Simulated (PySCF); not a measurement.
```xyz
16
charge -1, multiplicity 1
C    -2.2910    0.4914   -0.9428
C    -1.7649   -0.4280   -0.1232
C    -0.7570   -0.1031    0.9396
C     0.6266    0.2029    0.4441
C     1.3674    1.3798    0.5513
O     2.5418    1.1149   -0.0647
C     2.6241   -0.1143   -0.5286
S     3.9690   -0.5356   -1.4316
C     1.4256   -0.7820   -0.2747
H    -3.0156    0.2221   -1.7340
H    -1.9210    1.5159   -0.9853
H    -2.2438   -1.4537   -0.0098
H    -0.8173   -0.8795    1.7553
H    -1.1202    0.8027    1.5395
H     1.1227    2.3700    0.8918
H     1.1593   -1.8446   -0.2959
```

Geometry: a frame of a GFN2-xTB molecular-dynamics simulation, not a minimum.

Work out the structure from the coordinates.

The species is C7H7OS(-). SMILES: `C=CCc1coc([S-])c1`. Independent rings (smallest set): 1 of 5 members, 1 of them aromatic. Among its groups: alkene. Coordination, clear cases only: 5 C trigonal planar; 1 C tetrahedral; 1 O bent.

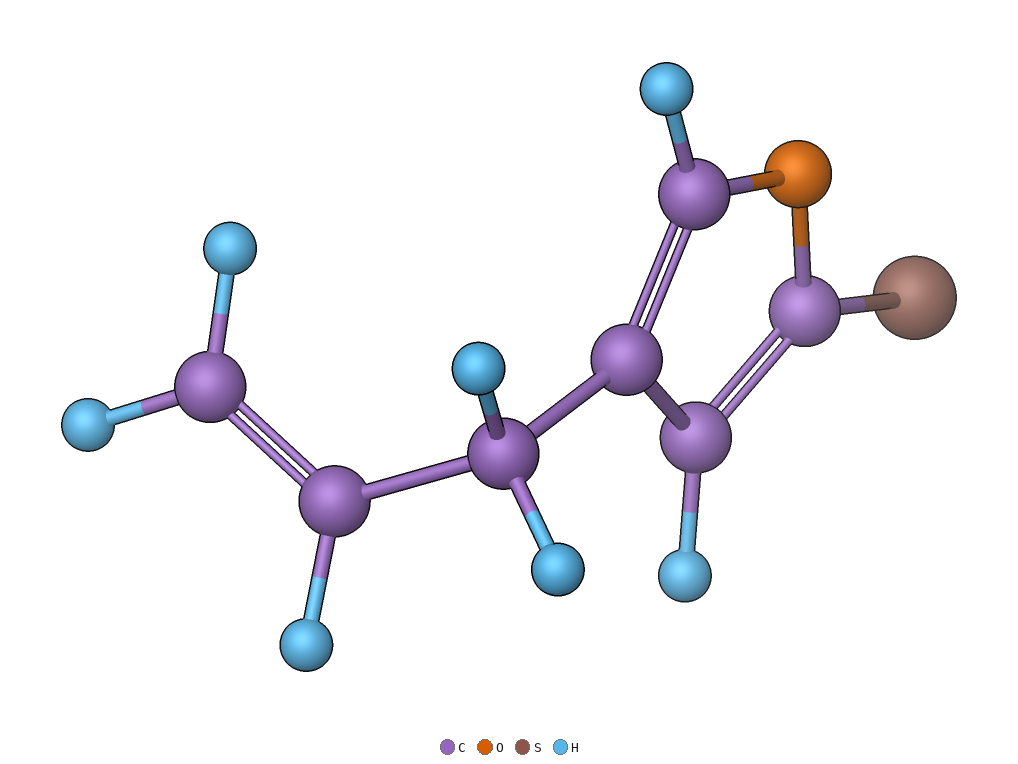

Time and hardware: the PBE0/pcSseg-1 NMR shielding run behind this (16 atoms in its input) took 1.8 min on one thread (processor not recorded).
